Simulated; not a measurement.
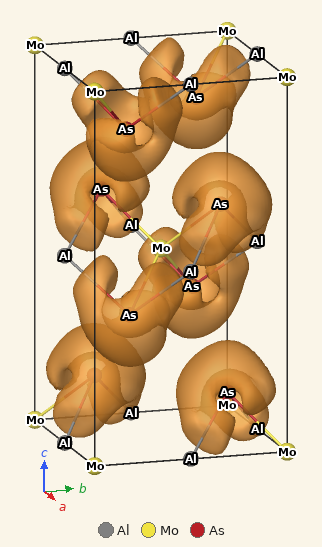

Figure. Al₂MoAs₄. Isosurface of the electron localisation function at 0.65 (orange), seen slightly off an axis. Core shells and regions of very low density are left out. Sticks mark near contacts.

Space group I-42m; a cell that goes back to a database of computed crystals (as listed there, or changed since), not necessarily the ambient phase; started from the Li2WS4-121 prototype, which need not be the ambient phase; computed without spin polarisation.

Theory: DFT, r2SCAN+rVV10, plane waves, PAW.

In a PAW calculation such maps are meaningful between the atoms, not at the nuclei.

Q: Identify the bonds, lone pairs and shells in this picture.

A: At this value the surface marks out eight regions on As in which the atom's valence shell and bonds are merged, counted in one cell of 14 atoms. Regions shared between cells count once. Along the contacts the grid gives the following. Mo–As (2.42 Å): the ELF is about 0.50 at the midpoint. Al–As (2.50 Å): the ELF peaks at about 0.85 between the atoms: a shared electron pair.

Run time: the r2SCAN+rVV10 single point behind this (7 atoms in its input) took 45 s of wall time on 4 threads of Arm Neoverse V1, with a peak memory of 1.5 GiB. The command was `dft run input.yaml --threads 4 --pin off --max-ram 4608MiB --backend cpu --events-out ev --progress --plain --runs-dir out`. The host was shared, and the program was a development build.
